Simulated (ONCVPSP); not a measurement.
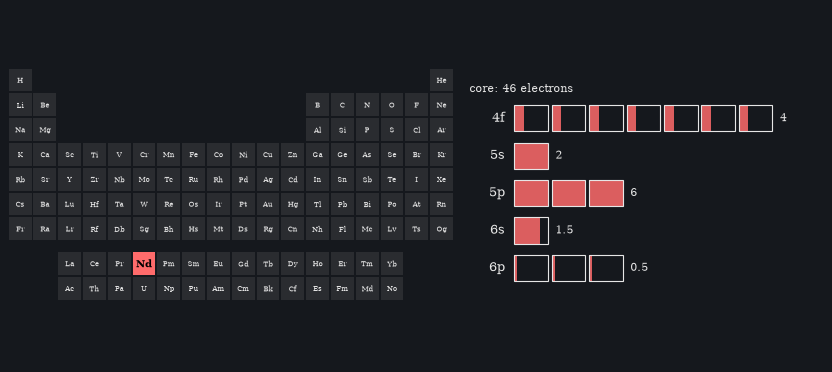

*Left, the place of neodymium in the periodic table; right, the valence shells of the reference configuration: a box for each of the 2l + 1 orbitals, shaded by the share of the shell that is filled, with the electron count at the right. The shells are those of the unaltered input.*

Nd: pseudopotential generation

- system: neodymium (Nd, Z = 60), core [Kr] 4d10, reference valence 4f4 5s2 5p6 6s1.5 6p0.5, valence charge 14. (This line and the method describe the unaltered input from which the odd one was made.)
- method: ONCV potential, PW91, fully relativistic, made with ONCVPSP 4.0.1

**Input**
```
# ATOM AND REFERENCE CONFIGURATION
# atsym  z   nc   nv     iexc    psfile
  Nd 60.00    9    5  -109134      upf
#
#   n    l    f
    1    0    2.00
    2    0    2.00
    2    1    6.00
    3    0    2.00
    3    1    6.00
    3    2   10.00
    4    0    2.00
    4    1    6.00
    4    2   10.00
    4    3    4.00
    5    0    2.00
    5    1    6.00
    6    0    1.50
    6    1    0.50
#
# PSEUDOPOTENTIAL AND OPTIMIZATION
# lmax
    3
#
#   l,   rc,      ep,       ncon, nbas, qcut
    0    2.00    0.00    3    7    5.20
    1    2.30    0.00    4    8    6.80
    2    2.50    0.17    3    6    4.50
    3    1.70    0.00    5   10   11.20
#
# LOCAL POTENTIAL
# lloc, lpopt,  rc(5),   dvloc0
    1    5    1.70    0.00
#
# VANDERBILT-KLEINMAN-BYLANDER PROJECTORs
# l, nproj, debl
    0    2    2.80
    1    2    2.60
    2    2    1.00
    3    0    1.50
#
# MODEL CORE CHARGE
# icmod, fcfact, rcfact
    1    0.50    0.00
#
# LOG DERIVATIVE ANALYSIS
# epsh1, epsh2, depsh
   -3.00    5.00    0.02
#
# OUTPUT GRID
# rlmax, drl
    6.00    0.01
#
# TEST CONFIGURATIONS
# ncnf
    4
# nvcnf
#   n    l    f
    5
    4    3    4.00
    5    0    2.00
    5    1    6.00
    6    0    2.00
    6    1    0.00
#
    5
    4    3    4.00
    5    0    2.00
    5    1    6.00
    6    0    1.00
    6    1    0.00
#
    5
    4    3    4.00
    5    0    2.00
    5    1    6.00
    6    0    0.00
    6    1    0.00
#
    5
    4    3    3.00
    5    0    2.00
    5    1    6.00
    6    0    0.00
    6    1    0.00
#
```

Command:
```bash
oncvpspr.x < Nd.dat > Nd.out
```

**Output (extracts)**
```
ONCVPSP  (Optimized Norm-Conservinng Vanderbilt PSeudopotential)
relativistic version 4.0.1

ONCVPSP  (Optimized Norm-Conservinng Vanderbilt PSeudopotential)
relativistic version 4.0.1 03/01/2019

While it is not required under the terms of the GNU GPL, it is
suggested that you cite D. R. Hamann, Phys. Rev. B 88, 085117 (2013)
in any publication utilizing these pseudopotentials.

test_data: rc < rc(lloc) for l = 0.  Not allowed.
test_data: rc < rc(lloc) for l = 3.  Not allowed.
test_data: must have nproj in [1,5] (0 OK lloc=4 or   3)
ERROR: test_data found   3 ERROR; stopping
```

**What the run reported**

- outcome: refused by the program
- hardware: 1 CPU thread, shared host

**What went wrong**

This input holds a deliberate fault: lloc set to 1. The generator stopped with the message “test_data: rc < rc(lloc) for l = 0. Not allowed.”. In words: the input breaks a rule of the program: no channel may have a smaller radius than the local channel.

The ONCVPSP run behind this lasted 0.01 s of wall time on one thread (processor not recorded).
